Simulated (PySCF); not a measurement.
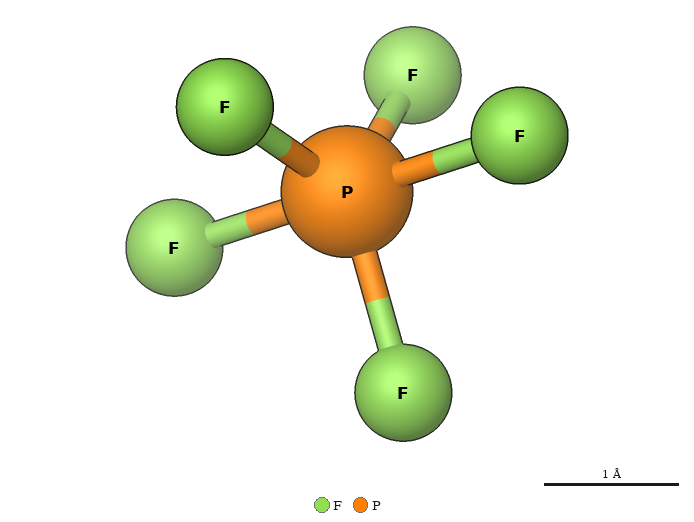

Distant atoms are faded towards the background colour. The geometry was computed by an optimisation with PBE0-D3(BJ)/def2-SVP. No frequency run is at hand to confirm it as a minimum. Masses are those of the most abundant isotopes; constants are for the rigid equilibrium geometry.

Question: Classify the rotor and give the rotational constants (cm⁻¹).

Answer: A prolate symmetric top (D3h): A = 0.120, B = C = 0.101 cm⁻¹.

Cost: the PBE0-D3(BJ)/def2-SVP geometry optimisation behind this (6 atoms in its input) needed 29 s of wall time on one thread of AMD EPYC 7B13, with a peak memory of 0.39 GiB. The host was shared, so the time is rough.
